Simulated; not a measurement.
## Molecular dynamics, with input and output: AlH₃ClOF (part 1 of 5)

The run: molecular dynamics of AlH₃ClOF. Method and program: RHF/def2-SVP.

It belongs to a series of runs on one base structure; here: dynamics from the highest image of the converged band.

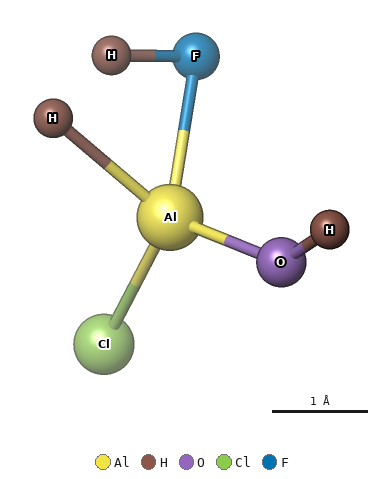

*The input geometry (ball-and-stick view, seen at a tilt). Sticks mark near contacts.*

The input:
```yaml
crystal:
  periodic: [false, false, false]
  atoms:
    - { symbol: Al, position_ang: [-0.136766, 0.175757, -0.092062] }
    - { symbol: H, position_ang: [-0.255903, -0.232507, 1.572351] }
    - { symbol: O, position_ang: [1.222074, -0.350941, -0.898964] }
    - { symbol: H, position_ang: [2.144707, -0.457982, -0.767066] }
    - { symbol: Cl, position_ang: [-1.991216, 0.20959, -1.057949] }
    - { symbol: F, position_ang: [0.13615, 1.715574, 0.912375] }
    - { symbol: H, position_ang: [-0.049745, 0.864608, 1.583417] }
basis:
  gaussian: { orbitals: def2-SVP }
hamiltonian:
  xc: hf
md:
  timestep: 0.5
  n_steps: 200
  ensemble: nve
  temperature: 300.0
  initial_velocities: maxwell_boltzmann
  seed: 10293
```

Run on 1 thread of Arm Neoverse V1, 24 GiB of memory available, shared host.

Command:
```bash
dft run input.yaml --threads 1 --pin off --max-ram 2048MiB --backend cpu --events-out ev --progress --plain --runs-dir out
```

What the program printed:
```
Engine: dft, aarch64-unknown-linux-gnu
Functional definition: HF
  exchange = exact_x
  correlation = 0
785 factors; integrals over basis functions are off by at most 3.0e-4 eV
mean field evaluation 1: about -23866.9880 eV, gradient 4.1e1 eV
mean field evaluation 2: about -23867.0209 eV, gradient 4.1e1 eV
mean field evaluation 4: about -23870.2929 eV, gradient 2.2e0 eV
mean field evaluation 8: about -23870.3176 eV, gradient 1.1e-1 eV
mean field -23870.31765790 eV, -877.2179940454 hartree, gradient 5.6e-5 eV, S^2 0.000000; 0 other end points of the search recorded, 0 dependent functions left out
the calculation of the forces begins
reference -23870.31765790 eV, -877.2179940454 hartree; 25, 25 occupied and 54, 54 virtual orbitals, 785 factors
md step     0: t =     0.00 fs  T =   300.0 K  F+E_penalty+E_count = -23870.31765790 eV  E_kin = 0.193890 eV  conserved = -23870.12376790 eV  (35 SCF iters)
these checks for a lower state are left out or cut short: starts, cluster_reference, orbital_swaps, neighbouring_geometries, increment
785 factors; integrals over basis functions are off by at most 3.0e-4 eV
mean field evaluation 16: about -23870.3139 eV, gradient 2.4e-4 eV
mean field -23870.31385555 eV, -877.2178543117 hartree, gradient 4.2e-5 eV, S^2 0.000000; 0 other end points of the search recorded, 0 dependent functions left out
the calculation of the forces begins
reference -23870.31385555 eV, -877.2178543117 hartree; 25, 25 occupied and 54, 54 virtual orbitals, 785 factors
md step     1: t =     0.50 fs  T =   294.3 K  F+E_penalty+E_count = -23870.31385555 eV  E_kin = 0.190233 eV  conserved = -23870.12362223 eV  (34 SCF iters)
[... from here on the SCF iterations and repeated set-up lines of each step are left out, up to the last step ...]
md step     2: t =     1.00 fs  T =   280.4 K  F+E_penalty+E_count = -23870.30453084 eV  E_kin = 0.181234 eV  conserved = -23870.12329672 eV  (33 SCF iters)
md step     3: t =     1.50 fs  T =   265.7 K  F+E_penalty+E_count = -23870.29473115 eV  E_kin = 0.171752 eV  conserved = -23870.12297911 eV  (34 SCF iters)
md step     4: t =     2.00 fs  T =   257.8 K  F+E_penalty+E_count = -23870.28945296 eV  E_kin = 0.166640 eV  conserved = -23870.12281311 eV  (34 SCF iters)
md step     5: t =     2.50 fs  T =   260.7 K  F+E_penalty+E_count = -23870.29133383 eV  E_kin = 0.168474 eV  conserved = -23870.12285963 eV  (34 SCF iters)
md step     6: t =     3.00 fs  T =   273.2 K  F+E_penalty+E_count = -23870.29965295 eV  E_kin = 0.176562 eV  conserved = -23870.12309108 eV  (34 SCF iters)
md step     7: t =     3.50 fs  T =   289.9 K  F+E_penalty+E_count = -23870.31078881 eV  E_kin = 0.187393 eV  conserved = -23870.12339575 eV  (34 SCF iters)
md step     8: t =     4.00 fs  T =   303.9 K  F+E_penalty+E_count = -23870.32003804 eV  E_kin = 0.196435 eV  conserved = -23870.12360292 eV  (34 SCF iters)
md step     9: t =     4.50 fs  T =   310.6 K  F+E_penalty+E_count = -23870.32430727 eV  E_kin = 0.200747 eV  conserved = -23870.12356010 eV  (34 SCF iters)
md step    10: t =     5.00 fs  T =   311.2 K  F+E_penalty+E_count = -23870.32440084 eV  E_kin = 0.201140 eV  conserved = -23870.12326051 eV  (34 SCF iters)
md step    11: t =     5.50 fs  T =   312.7 K  F+E_penalty+E_count = -23870.32500824 eV  E_kin = 0.202092 eV  conserved = -23870.12291668 eV  (34 SCF iters)
md step    12: t =     6.00 fs  T =   322.8 K  F+E_penalty+E_count = -23870.33146395 eV  E_kin = 0.208632 eV  conserved = -23870.12283148 eV  (33 SCF iters)
md step    13: t =     6.50 fs  T =   343.8 K  F+E_penalty+E_count = -23870.34530565 eV  E_kin = 0.222193 eV  conserved = -23870.12311259 eV  (33 SCF iters)
md step    14: t =     7.00 fs  T =   370.1 K  F+E_penalty+E_count = -23870.36272487 eV  E_kin = 0.239184 eV  conserved = -23870.12354056 eV  (33 SCF iters)
md step    15: t =     7.50 fs  T =   392.9 K  F+E_penalty+E_count = -23870.37773087 eV  E_kin = 0.253960 eV  conserved = -23870.12377082 eV  (33 SCF iters)
md step    16: t =     8.00 fs  T =   407.8 K  F+E_penalty+E_count = -23870.38717228 eV  E_kin = 0.263535 eV  conserved = -23870.12363718 eV  (32 SCF iters)
md step    17: t =     8.50 fs  T =   417.7 K  F+E_penalty+E_count = -23870.39322928 eV  E_kin = 0.269972 eV  conserved = -23870.12325727 eV  (33 SCF iters)
md step    18: t =     9.00 fs  T =   431.4 K  F+E_penalty+E_count = -23870.40172956 eV  E_kin = 0.278823 eV  conserved = -23870.12290653 eV  (34 SCF iters)
md step    19: t =     9.50 fs  T =   456.8 K  F+E_penalty+E_count = -23870.41805523 eV  E_kin = 0.295241 eV  conserved = -23870.12281422 eV  (34 SCF iters)
md step    20: t =    10.00 fs  T =   496.1 K  F+E_penalty+E_count = -23870.44367231 eV  E_kin = 0.320640 eV  conserved = -23870.12303205 eV  (35 SCF iters)
md step    21: t =    10.50 fs  T =   544.4 K  F+E_penalty+E_count = -23870.47528330 eV  E_kin = 0.351841 eV  conserved = -23870.12344251 eV  (34 SCF iters)
md step    22: t =    11.00 fs  T =   592.2 K  F+E_penalty+E_count = -23870.50657718 eV  E_kin = 0.382725 eV  conserved = -23870.12385227 eV  (34 SCF iters)
md step    23: t =    11.50 fs  T =   630.0 K  F+E_penalty+E_count = -23870.53123660 eV  E_kin = 0.407160 eV  conserved = -23870.12407661 eV  (34 SCF iters)
md step    24: t =    12.00 fs  T =   652.8 K  F+E_penalty+E_count = -23870.54588053 eV  E_kin = 0.421893 eV  conserved = -23870.12398727 eV  (34 SCF iters)
md step    25: t =    12.50 fs  T =   663.0 K  F+E_penalty+E_count = -23870.55206120 eV  E_kin = 0.428489 eV  conserved = -23870.12357199 eV  (34 SCF iters)
md step    26: t =    13.00 fs  T =   670.4 K  F+E_penalty+E_count = -23870.55631758 eV  E_kin = 0.433307 eV  conserved = -23870.12301093 eV  (34 SCF iters)
md step    27: t =    13.50 fs  T =   687.9 K  F+E_penalty+E_count = -23870.56725814 eV  E_kin = 0.444607 eV  conserved = -23870.12265153 eV  (34 SCF iters)
md step    28: t =    14.00 fs  T =   723.3 K  F+E_penalty+E_count = -23870.59027529 eV  E_kin = 0.467491 eV  conserved = -23870.12278420 eV  (34 SCF iters)
md step    29: t =    14.50 fs  T =   773.5 K  F+E_penalty+E_count = -23870.62327858 eV  E_kin = 0.499902 eV  conserved = -23870.12337610 eV  (34 SCF iters)
md step    30: t =    15.00 fs  T =   825.0 K  F+E_penalty+E_count = -23870.65724473 eV  E_kin = 0.533184 eV  conserved = -23870.12406115 eV  (33 SCF iters)
md step    31: t =    15.50 fs  T =   862.3 K  F+E_penalty+E_count = -23870.68170340 eV  E_kin = 0.557297 eV  conserved = -23870.12440679 eV  (33 SCF iters)
md step    32: t =    16.00 fs  T =   877.4 K  F+E_penalty+E_count = -23870.69128295 eV  E_kin = 0.567088 eV  conserved = -23870.12419524 eV  (33 SCF iters)
md step    33: t =    16.50 fs  T =   875.0 K  F+E_penalty+E_count = -23870.68903662 eV  E_kin = 0.565485 eV  conserved = -23870.12355161 eV  (34 SCF iters)
md step    34: t =    17.00 fs  T =   869.0 K  F+E_penalty+E_count = -23870.68453508 eV  E_kin = 0.561646 eV  conserved = -23870.12288913 eV  (34 SCF iters)
md step    35: t =    17.50 fs  T =   874.2 K  F+E_penalty+E_count = -23870.68765211 eV  E_kin = 0.564999 eV  conserved = -23870.12265330 eV  (34 SCF iters)
md step    36: t =    18.00 fs  T =   895.8 K  F+E_penalty+E_count = -23870.70197111 eV  E_kin = 0.578984 eV  conserved = -23870.12298688 eV  (34 SCF iters)
md step    37: t =    18.50 fs  T =   926.8 K  F+E_penalty+E_count = -23870.72264681 eV  E_kin = 0.599010 eV  conserved = -23870.12363689 eV  (34 SCF iters)
md step    38: t =    19.00 fs  T =   952.9 K  F+E_penalty+E_count = -23870.74007013 eV  E_kin = 0.615877 eV  conserved = -23870.12419341 eV  (34 SCF iters)
md step    39: t =    19.50 fs  T =   961.8 K  F+E_penalty+E_count = -23870.74600065 eV  E_kin = 0.621633 eV  conserved = -23870.12436794 eV  (34 SCF iters)
md step    40: t =    20.00 fs  T =   950.0 K  F+E_penalty+E_count = -23870.73806255 eV  E_kin = 0.613975 eV  conserved = -23870.12408708 eV  (34 SCF iters)
md step    41: t =    20.50 fs  T =   924.4 K  F+E_penalty+E_count = -23870.72093217 eV  E_kin = 0.597452 eV  conserved = -23870.12347977 eV  (35 SCF iters)
md step    42: t =    21.00 fs  T =   899.5 K  F+E_penalty+E_count = -23870.70422808 eV  E_kin = 0.581372 eV  conserved = -23870.12285560 eV  (33 SCF iters)
md step    43: t =    21.50 fs  T =   889.7 K  F+E_penalty+E_count = -23870.69760709 eV  E_kin = 0.575013 eV  conserved = -23870.12259361 eV  (34 SCF iters)
md step    44: t =    22.00 fs  T =   900.7 K  F+E_penalty+E_count = -23870.70498895 eV  E_kin = 0.582095 eV  conserved = -23870.12289375 eV  (34 SCF iters)
md step    45: t =    22.50 fs  T =   925.3 K  F+E_penalty+E_count = -23870.72162683 eV  E_kin = 0.598038 eV  conserved = -23870.12358876 eV  (34 SCF iters)
md step    46: t =    23.00 fs  T =   947.6 K  F+E_penalty+E_count = -23870.73668841 eV  E_kin = 0.612448 eV  conserved = -23870.12423997 eV  (34 SCF iters)
md step    47: t =    23.50 fs  T =   952.3 K  F+E_penalty+E_count = -23870.73993300 eV  E_kin = 0.615502 eV  conserved = -23870.12443078 eV  (33 SCF iters)
md step    48: t =    24.00 fs  T =   934.7 K  F+E_penalty+E_count = -23870.72811036 eV  E_kin = 0.604089 eV  conserved = -23870.12402110 eV  (33 SCF iters)
md step    49: t =    24.50 fs  T =   903.4 K  F+E_penalty+E_count = -23870.70712465 eV  E_kin = 0.583875 eV  conserved = -23870.12324948 eV  (33 SCF iters)
md step    50: t =    25.00 fs  T =   875.4 K  F+E_penalty+E_count = -23870.68839470 eV  E_kin = 0.565772 eV  conserved = -23870.12262257 eV  (34 SCF iters)
md step    51: t =    25.50 fs  T =   864.5 K  F+E_penalty+E_count = -23870.68126674 eV  E_kin = 0.558706 eV  conserved = -23870.12256025 eV  (34 SCF iters)
md step    52: t =    26.00 fs  T =   872.2 K  F+E_penalty+E_count = -23870.68678764 eV  E_kin = 0.563732 eV  conserved = -23870.12305578 eV  (34 SCF iters)
md step    53: t =    26.50 fs  T =   888.1 K  F+E_penalty+E_count = -23870.69769712 eV  E_kin = 0.573972 eV  conserved = -23870.12372549 eV  (33 SCF iters)
md step    54: t =    27.00 fs  T =   897.2 K  F+E_penalty+E_count = -23870.70400767 eV  E_kin = 0.579846 eV  conserved = -23870.12416171 eV  (34 SCF iters)
md step    55: t =    27.50 fs  T =   889.7 K  F+E_penalty+E_count = -23870.69920411 eV  E_kin = 0.575033 eV  conserved = -23870.12417086 eV  (34 SCF iters)
md step    56: t =    28.00 fs  T =   865.9 K  F+E_penalty+E_count = -23870.68338694 eV  E_kin = 0.559611 eV  conserved = -23870.12377575 eV  (35 SCF iters)
md step    57: t =    28.50 fs  T =   835.2 K  F+E_penalty+E_count = -23870.66296302 eV  E_kin = 0.539800 eV  conserved = -23870.12316310 eV  (36 SCF iters)
md step    58: t =    29.00 fs  T =   812.2 K  F+E_penalty+E_count = -23870.64759509 eV  E_kin = 0.524941 eV  conserved = -23870.12265402 eV  (35 SCF iters)
md step    59: t =    29.50 fs  T =   808.5 K  F+E_penalty+E_count = -23870.64512744 eV  E_kin = 0.522547 eV  conserved = -23870.12258069 eV  (35 SCF iters)
md step    60: t =    30.00 fs  T =   825.5 K  F+E_penalty+E_count = -23870.65654612 eV  E_kin = 0.533496 eV  conserved = -23870.12305001 eV  (34 SCF iters)
md step    61: t =    30.50 fs  T =   852.1 K  F+E_penalty+E_count = -23870.67449449 eV  E_kin = 0.550694 eV  conserved = -23870.12380007 eV  (35 SCF iters)
md step    62: t =    31.00 fs  T =   871.1 K  F+E_penalty+E_count = -23870.68733308 eV  E_kin = 0.562984 eV  conserved = -23870.12434934 eV  (35 SCF iters)
md step    63: t =    31.50 fs  T =   869.9 K  F+E_penalty+E_count = -23870.68652273 eV  E_kin = 0.562206 eV  conserved = -23870.12431688 eV  (35 SCF iters)
md step    64: t =    32.00 fs  T =   848.9 K  F+E_penalty+E_count = -23870.67238010 eV  E_kin = 0.548675 eV  conserved = -23870.12370552 eV  (34 SCF iters)
md step    65: t =    32.50 fs  T =   821.7 K  F+E_penalty+E_count = -23870.65398440 eV  E_kin = 0.531047 eV  conserved = -23870.12293707 eV  (35 SCF iters)
md step    66: t =    33.00 fs  T =   804.9 K  F+E_penalty+E_count = -23870.64279178 eV  E_kin = 0.520224 eV  conserved = -23870.12256742 eV  (34 SCF iters)
md step    67: t =    33.50 fs  T =   807.1 K  F+E_penalty+E_count = -23870.64445412 eV  E_kin = 0.521646 eV  conserved = -23870.12280856 eV  (35 SCF iters)
md step    68: t =    34.00 fs  T =   823.4 K  F+E_penalty+E_count = -23870.65554131 eV  E_kin = 0.532143 eV  conserved = -23870.12339842 eV  (35 SCF iters)
md step    69: t =    34.50 fs  T =   840.6 K  F+E_penalty+E_count = -23870.66721967 eV  E_kin = 0.543307 eV  conserved = -23870.12391234 eV  (35 SCF iters)
md step    70: t =    35.00 fs  T =   847.1 K  F+E_penalty+E_count = -23870.67157704 eV  E_kin = 0.547475 eV  conserved = -23870.12410198 eV  (34 SCF iters)
md step    71: t =    35.50 fs  T =   838.1 K  F+E_penalty+E_count = -23870.66562129 eV  E_kin = 0.541681 eV  conserved = -23870.12394051 eV  (35 SCF iters)
md step    72: t =    36.00 fs  T =   817.6 K  F+E_penalty+E_count = -23870.65191348 eV  E_kin = 0.528394 eV  conserved = -23870.12351954 eV  (34 SCF iters)
md step    73: t =    36.50 fs  T =   795.4 K  F+E_penalty+E_count = -23870.63711065 eV  E_kin = 0.514097 eV  conserved = -23870.12301321 eV  (34 SCF iters)
md step    74: t =    37.00 fs  T =   783.5 K  F+E_penalty+E_count = -23870.62904600 eV  E_kin = 0.506355 eV  conserved = -23870.12269122 eV  (34 SCF iters)
md step    75: t =    37.50 fs  T =   788.6 K  F+E_penalty+E_count = -23870.63248675 eV  E_kin = 0.509674 eV  conserved = -23870.12281262 eV  (34 SCF iters)
md step    76: t =    38.00 fs  T =   807.6 K  F+E_penalty+E_count = -23870.64535567 eV  E_kin = 0.521966 eV  conserved = -23870.12338921 eV  (35 SCF iters)
md step    77: t =    38.50 fs  T =   827.4 K  F+E_penalty+E_count = -23870.65880765 eV  E_kin = 0.534738 eV  conserved = -23870.12407004 eV  (33 SCF iters)
md step    78: t =    39.00 fs  T =   832.8 K  F+E_penalty+E_count = -23870.66262242 eV  E_kin = 0.538266 eV  conserved = -23870.12435654 eV  (33 SCF iters)
md step    79: t =    39.50 fs  T =   817.9 K  F+E_penalty+E_count = -23870.65263101 eV  E_kin = 0.528622 eV  conserved = -23870.12400854 eV  (33 SCF iters)
md step    80: t =    40.00 fs  T =   790.5 K  F+E_penalty+E_count = -23870.63418475 eV  E_kin = 0.510899 eV  conserved = -23870.12328609 eV  (34 SCF iters)
md step    81: t =    40.50 fs  T =   766.6 K  F+E_penalty+E_count = -23870.61821845 eV  E_kin = 0.495462 eV  conserved = -23870.12275642 eV  (34 SCF iters)
md step    82: t =    41.00 fs  T =   758.3 K  F+E_penalty+E_count = -23870.61287345 eV  E_kin = 0.490094 eV  conserved = -23870.12277905 eV  (34 SCF iters)
md step    83: t =    41.50 fs  T =   765.7 K  F+E_penalty+E_count = -23870.61811171 eV  E_kin = 0.494897 eV  conserved = -23870.12321475 eV  (36 SCF iters)
md step    84: t =    42.00 fs  T =   779.6 K  F+E_penalty+E_count = -23870.62752087 eV  E_kin = 0.503850 eV  conserved = -23870.12367119 eV  (34 SCF iters)
md step    85: t =    42.50 fs  T =   789.3 K  F+E_penalty+E_count = -23870.63402577 eV  E_kin = 0.510131 eV  conserved = -23870.12389458 eV  (35 SCF iters)
md step    86: t =    43.00 fs  T =   789.2 K  F+E_penalty+E_count = -23870.63390852 eV  E_kin = 0.510047 eV  conserved = -23870.12386184 eV  (34 SCF iters)
md step    87: t =    43.50 fs  T =   779.6 K  F+E_penalty+E_count = -23870.62747201 eV  E_kin = 0.503830 eV  conserved = -23870.12364192 eV  (33 SCF iters)
md step    88: t =    44.00 fs  T =   765.5 K  F+E_penalty+E_count = -23870.61807904 eV  E_kin = 0.494774 eV  conserved = -23870.12330554 eV  (35 SCF iters)
md step    89: t =    44.50 fs  T =   754.9 K  F+E_penalty+E_count = -23870.61088851 eV  E_kin = 0.487917 eV  conserved = -23870.12297137 eV  (34 SCF iters)
md step    90: t =    45.00 fs  T =   755.0 K  F+E_penalty+E_count = -23870.61081404 eV  E_kin = 0.487961 eV  conserved = -23870.12285303 eV  (35 SCF iters)
md step    91: t =    45.50 fs  T =   767.7 K  F+E_penalty+E_count = -23870.61930299 eV  E_kin = 0.496175 eV  conserved = -23870.12312832 eV  (34 SCF iters)
md step    92: t =    46.00 fs  T =   786.4 K  F+E_penalty+E_count = -23870.63195072 eV  E_kin = 0.508258 eV  conserved = -23870.12369302 eV  (34 SCF iters)
md step    93: t =    46.50 fs  T =   798.7 K  F+E_penalty+E_count = -23870.64036010 eV  E_kin = 0.516200 eV  conserved = -23870.12416000 eV  (34 SCF iters)
md step    94: t =    47.00 fs  T =   795.6 K  F+E_penalty+E_count = -23870.63824606 eV  E_kin = 0.514170 eV  conserved = -23870.12407572 eV  (34 SCF iters)
md step    95: t =    47.50 fs  T =   779.2 K  F+E_penalty+E_count = -23870.62716140 eV  E_kin = 0.503628 eV  conserved = -23870.12353324 eV  (34 SCF iters)
md step    96: t =    48.00 fs  T =   761.8 K  F+E_penalty+E_count = -23870.61535734 eV  E_kin = 0.492339 eV  conserved = -23870.12301859 eV  (34 SCF iters)
md step    97: t =    48.50 fs  T =   754.7 K  F+E_penalty+E_count = -23870.61072521 eV  E_kin = 0.487781 eV  conserved = -23870.12294390 eV  (35 SCF iters)
md step    98: t =    49.00 fs  T =   760.5 K  F+E_penalty+E_count = -23870.61473566 eV  E_kin = 0.491479 eV  conserved = -23870.12325635 eV  (35 SCF iters)
md step    99: t =    49.50 fs  T =   772.6 K  F+E_penalty+E_count = -23870.62296607 eV  E_kin = 0.499354 eV  conserved = -23870.12361251 eV  (34 SCF iters)
md step   100: t =    50.00 fs  T =   783.2 K  F+E_penalty+E_count = -23870.62998668 eV  E_kin = 0.506204 eV  conserved = -23870.12378262 eV  (33 SCF iters)
md step   101: t =    50.50 fs  T =   787.8 K  F+E_penalty+E_count = -23870.63292833 eV  E_kin = 0.509156 eV  conserved = -23870.12377224 eV  (33 SCF iters)
md step   102: t =    51.00 fs  T =   786.1 K  F+E_penalty+E_count = -23870.63170561 eV  E_kin = 0.508036 eV  conserved = -23870.12366937 eV  (33 SCF iters)
md step   103: t =    51.50 fs  T =   780.3 K  F+E_penalty+E_count = -23870.62783735 eV  E_kin = 0.504329 eV  conserved = -23870.12350832 eV  (34 SCF iters)
md step   104: t =    52.00 fs  T =   774.4 K  F+E_penalty+E_count = -23870.62382239 eV  E_kin = 0.500527 eV  conserved = -23870.12329582 eV  (33 SCF iters)
md step   105: t =    52.50 fs  T =   773.1 K  F+E_penalty+E_count = -23870.62279822 eV  E_kin = 0.499671 eV  conserved = -23870.12312731 eV  (36 SCF iters)
md step   106: t =    53.00 fs  T =   779.5 K  F+E_penalty+E_count = -23870.62698544 eV  E_kin = 0.503794 eV  conserved = -23870.12319178 eV  (33 SCF iters)
md step   107: t =    53.50 fs  T =   791.4 K  F+E_penalty+E_count = -23870.63504705 eV  E_kin = 0.511490 eV  conserved = -23870.12355677 eV  (33 SCF iters)
md step   108: t =    54.00 fs  T =   800.6 K  F+E_penalty+E_count = -23870.64141456 eV  E_kin = 0.517447 eV  conserved = -23870.12396758 eV  (33 SCF iters)
md step   109: t =    54.50 fs  T =   798.6 K  F+E_penalty+E_count = -23870.64014460 eV  E_kin = 0.516116 eV  conserved = -23870.12402899 eV  (33 SCF iters)
md step   110: t =    55.00 fs  T =   784.3 K  F+E_penalty+E_count = -23870.63052531 eV  E_kin = 0.506864 eV  conserved = -23870.12366088 eV  (34 SCF iters)
md step   111: t =    55.50 fs  T =   765.7 K  F+E_penalty+E_count = -23870.61809380 eV  E_kin = 0.494860 eV  conserved = -23870.12323349 eV  (33 SCF iters)
md step   112: t =    56.00 fs  T =   752.3 K  F+E_penalty+E_count = -23870.60932770 eV  E_kin = 0.486189 eV  conserved = -23870.12313908 eV  (33 SCF iters)
md step   113: t =    56.50 fs  T =   746.7 K  F+E_penalty+E_count = -23870.60598813 eV  E_kin = 0.482624 eV  conserved = -23870.12336442 eV  (33 SCF iters)
```

Run time: the run behind this (7 atoms in its input) took 3.6 min on one thread of Arm Neoverse V1. The machine was shared, and the program was a development build.
